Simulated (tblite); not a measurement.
```xyz
15
charge 0, multiplicity 1
C     1.6461   -1.1928    0.1810
N     2.6595   -0.8140   -0.5772
N     2.2192    0.2559   -1.1967
N     0.9875    0.6115   -0.9032
C     0.5792   -0.2939   -0.0193
C    -0.7501   -0.3037    0.5898
C    -1.4472    1.0025    0.8679
C    -1.9365    0.1263   -0.2341
H     1.7050   -2.0529    0.8140
H     2.7835    0.7696   -1.8559
H    -0.8936   -1.1117    1.2964
H    -2.0338    1.0794    1.7707
H    -0.9218    1.9044    0.5964
H    -2.8646   -0.4094   -0.1040
H    -1.7368    0.4369   -1.2476
```

Work out the structure from the coordinates.

It has 15 atoms: 5 carbon, 7 hydrogen and 3 nitrogen (C₅H₇N₃). As SMILES it reads `c1n[nH]nc1C1CC1`. Independent rings (smallest set): 1 of 3 members, 1 of 5 members, 1 of them aromatic. Coordination, clear cases only: 2 C trigonal planar; 2 N bent; 1 N trigonal planar.

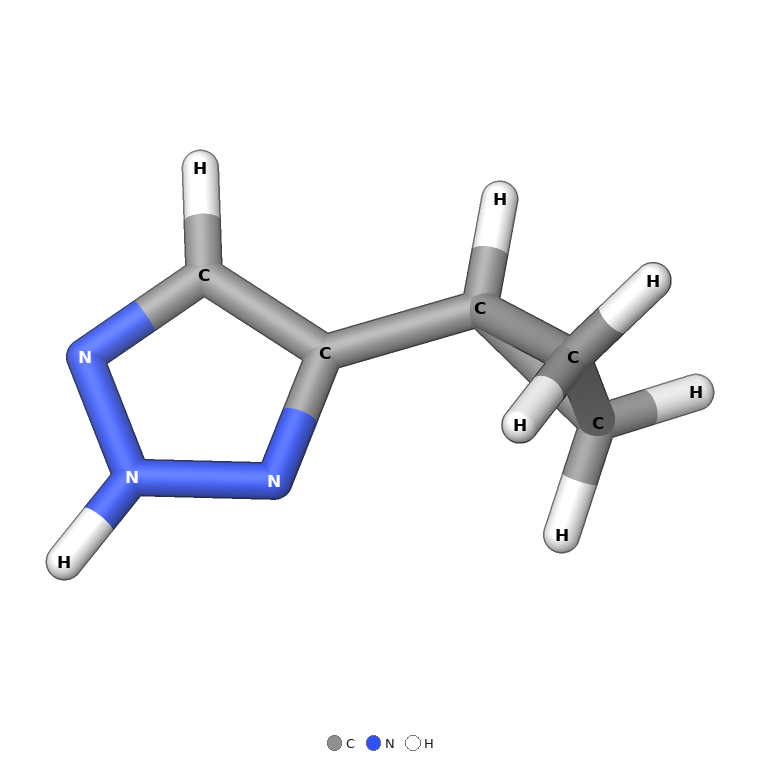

Simulated data, not a measurement (program: tblite).

Cost: the GFN2-xTB harmonic vibrations run behind this (15 atoms in its input) took 0.32 s of wall time on one thread of Arm Neoverse V2, with a peak memory of 0.18 GiB. The host was shared with other jobs, which can slow a run.
